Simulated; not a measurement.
```yaml
atoms:
  - { symbol: B, position_ang: [0.2740, -0.9483, -0.5787] }
  - { symbol: F, position_ang: [1.2776, -0.6683, 0.2802] }
  - { symbol: O, position_ang: [0.2844, -2.1269, -1.2458] }
  - { symbol: H, position_ang: [1.0520, -2.6598, -1.0192] }
  - { symbol: O, position_ang: [-0.7257, -0.0704, -0.7704] }
  - { symbol: H, position_ang: [-0.6310, 0.7304, -0.2308] }
  - { symbol: P, position_ang: [-0.1653, 2.6277, 1.2937] }
  - { symbol: H, position_ang: [-1.1051, 3.3106, 2.1199] }
  - { symbol: H, position_ang: [0.5056, 3.8132, 0.8762] }
  - { symbol: H, position_ang: [0.7429, 2.3404, 2.3531] }
```

Computed with RKS PBE0/def2-SVP.

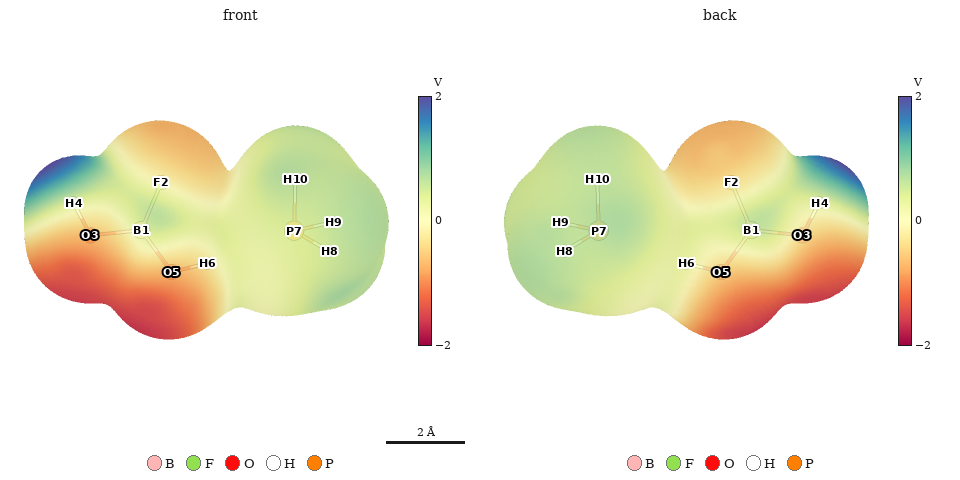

BFH$_{2}$O$_{2}$···PH$_{3}$. The molecular electrostatic potential painted on the density surface at 0.001 e/bohr³, seen from the front and from behind; the colour scale runs from red (negative) to blue (positive).

Describe the electrostatic potential map.

The most negative region (about −1.6 V) lies over O5, the most positive (about +1.9 V) over H4. O5 is a likely acceptor of a hydrogen bond.

Time and hardware: the PBE0/def2-SVP relaxation behind this (10 atoms in its input) took 75 s on 2 threads of Arm Neoverse V2, with a peak memory of 0.2 GiB. Launch command: `dft run input.yaml --threads 2 --pin off --max-ram 3072MiB --backend cpu --events-out ev --progress --plain --runs-dir out`. The host was shared, so the time is rough. The program was a development build.
